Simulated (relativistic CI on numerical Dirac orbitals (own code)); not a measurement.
Relativistic CI calculation for Pa⁴⁺

Pa⁴⁺. Computed at this level: Dirac-Coulomb-Breit CI, KLI orbitals optimised for each configuration, model QED (radiative potential, 1s self-energy scaled to tabulated hydrogen-like ionisation energies), Kramers-Heisenberg scattering through one core-hole configuration in a parametric crystal field (relativistic CI on numerical Dirac orbitals, in-house).

### The input
```
atom Pa  Z=91  charge=4  electrons=87
nucleus A=231  rms_radius_fm=5.6995
hamiltonian dirac-coulomb  breit=on  qed=on  c_scale=1
orbitals kli  potential=per-configuration
slater_scale 1
correlation none
mixing on
configurations
  [Rn] 5f
  [Ar] 3d9 4s2 4p6 4d10 4f14 5s2 5p6 5d10 5f2 6s2 6p6
end
rixs M4,5 T=300 core_hole_width=3
crystal_field D3h B20=3740 B40=830 B60=-2000 B66=1680
```

Launched within a batch (the task file carries these settings):
```bash
python <driver script> task.json out
```

The program writes its results to a structured record and prints no log; tables and figures of this report are taken from that record.

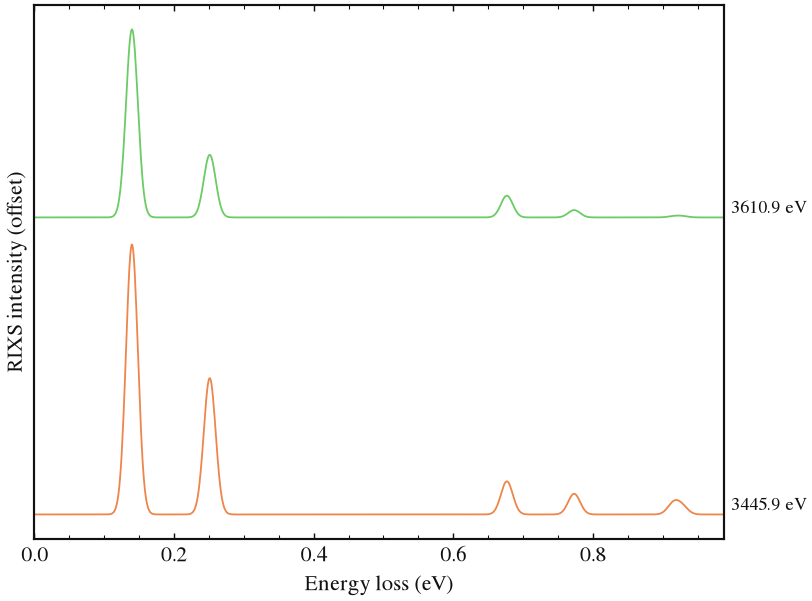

Figure 1. Resonant inelastic X-ray scattering at the M₄,₅ edge of Pa⁴⁺ (protactinium, Z = 91), [Rn] 5f, in a field of D3h symmetry with B20 = 3,740, B40 = 830, B60 = −2,000, B66 = 1,680 cm⁻¹ (Wybourne parameters), for two incident energies; the elastic line is left out and the lowest final levels are broadened by a Gaussian of 0.02 eV. Computed by the Kramers–Heisenberg formula on Dirac–Coulomb–Breit multiplets, Slater integrals scaled by 1, 300 K, core-hole width 3 eV, all polarisations summed. At 3445.9 eV the curve peaks at 0.14, 0.25, 0.68 and 0.77 eV; among the strongest single levels are 0.140 eV (S = 0.5, 100 %), 0.251 eV (S = 0.5, 50 %) and 0.677 eV (S = 0.5, 12 %). At 3610.9 eV the curve peaks at 0.14, 0.25 and 0.68 eV; among the strongest single levels are 0.140 eV (S = 0.5, 70 %), 0.251 eV (S = 0.5, 23 %) and 0.677 eV (S = 0.5, 8 %). Percentages refer to the strongest inelastic level of all.

### Summary

```tsv
quantity	value
outcome	converged
hardware	1 CPU thread, shared host
CPU time	0.99 s
```

### Remarks

Caveats: free-ion energies: absolute edge positions are off by a few eV from solids; atomic spin-orbit and Slater integrals without covalency.
